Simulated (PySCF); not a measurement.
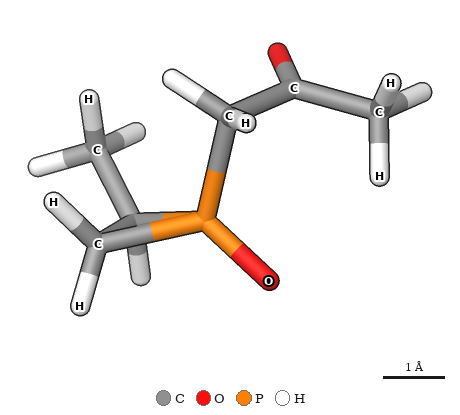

Starting structure of C₆H₁₁O₂P. Style: stick. Shown from a free direction.

The start comes from GFN2-xTB. Its atoms were then displaced at random by about 0.01 Å.

Theory: PySCF 2.14.0, density-fitted response routines, PBE0-D3(BJ)/def2-SVP geometry optimisation, gas phase.

```xyz
20

C     2.8757    0.4567   -0.8664
C     1.6526    0.8872   -0.0743
O     1.1564    1.9928   -0.0919
C     1.0604   -0.2306    0.7201
P    -0.1402   -1.0070   -0.4901
O     0.4734   -1.6911   -1.6225
C    -1.6797   -1.5303    0.2870
C    -1.7442   -0.2006   -0.5615
C    -2.1657    1.0627    0.1742
H     3.2123    1.3093   -1.4633
H     3.6389    0.1342   -0.2007
H     2.5723   -0.3484   -1.5063
H     1.7185   -0.9874    1.0067
H     0.4598    0.1504    1.5874
H    -1.8579   -1.4165    1.3477
H    -2.1936   -2.3777   -0.1188
H    -2.2445   -0.3269   -1.5217
H    -1.6756    1.1487    1.1229
H    -3.2431    1.0524    0.3247
H    -1.9267    1.9376   -0.4328
```

Predict the outcome.

O3 moves most after the best rigid fit: 0.41 Å. By element the largest moves are O 0.41 Å, H 0.24 Å, C 0.13 Å, P 0.07 Å. Among the contacts that change: C4–H13 1.043 → 1.102 Å, C4–P5 1.873 → 1.826 Å, C1–H11 1.063 → 1.102 Å, P5–O6 1.458 → 1.497 Å. Among the angles between lasting bonds that change: C2–C4–P5 102.7° → 110.3°, C2–C4–H13 116.0° → 111.6°, C7–C8–C9 116.8° → 121.1°. Over 9 geometry steps the energy falls by 7.75 kcal/mol.

Step by step:

| step | E − E(0), kcal/mol |
| --- | --- |
| 0 | 0.00 |
| 1 | -7.17 |
| 2 | -7.61 |
| 3 | -7.60 |
| 4 | -7.70 |
| 5 | -7.73 |
| 6 | -7.75 |
| 7 | -7.75 |
| 8 | -7.75 |
| 9 | -7.75 |

The structure at the end:

```xyz
20

C     2.7817    0.5430   -0.9003
C     1.6785    0.9022    0.0518
O     1.3270    2.0345    0.2772
C     0.9623   -0.2692    0.7086
P    -0.1651   -1.0718   -0.4820
O     0.5206   -1.7714   -1.6138
C    -1.6890   -1.5450    0.3297
C    -1.7555   -0.2505   -0.5455
C    -2.1049    1.0825    0.0634
H     3.1466    1.4416   -1.4120
H     3.6092    0.0672   -0.3493
H     2.4107   -0.2059   -1.6202
H     1.6692   -1.0577    1.0125
H     0.3996    0.0881    1.5808
H    -1.7720   -1.4138    1.4149
H    -2.2301   -2.4190   -0.0478
H    -2.2439   -0.4459   -1.5099
H    -1.5535    1.2699    0.9956
H    -3.1820    1.1325    0.2918
H    -1.8605    1.9041   -0.6253
```

The end point in the same view:

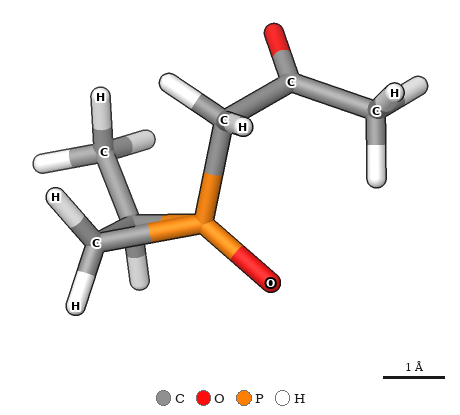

Cost: the PBE0-D3(BJ)/def2-SVP geometry optimisation behind this (20 atoms in its input) took 1.9 min on one thread of Intel Xeon 6975P-C, with a peak memory of 0.79 GiB. The host was shared with other jobs.
